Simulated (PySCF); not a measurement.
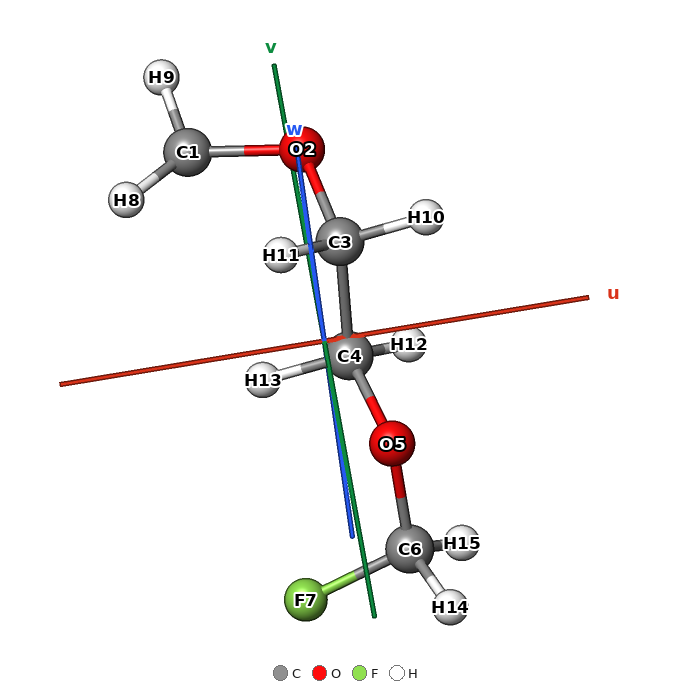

The lines u, v and w are the principal axes of the g tensor. The species is neutral and a spin doublet. The computed structure is the end point of a GFN2-xTB optimisation. No frequency run is at hand to confirm it as a minimum. Method: UKS B3LYP, pcH-1 on C F H O, non-relativistic, mean-field spin-orbit, GIAO (PySCF 2.14.0).

> Along which axis does g lie farthest from the free-electron value?

Along v: the shift is 2095 ppm.

Give the principal values and shifts.

| axis | g | shift (ppm) |
| --- | --- | --- |
| u | 2.00348 | 1166 |
| v | 2.00441 | 2095 |
| w | 2.00215 | −164 |

The PySCF run behind this (15 atoms in its input) took 48 s of wall time on one thread of Arm Neoverse V1, with a peak memory of 0.9 GiB. The host was shared, so the time is rough.
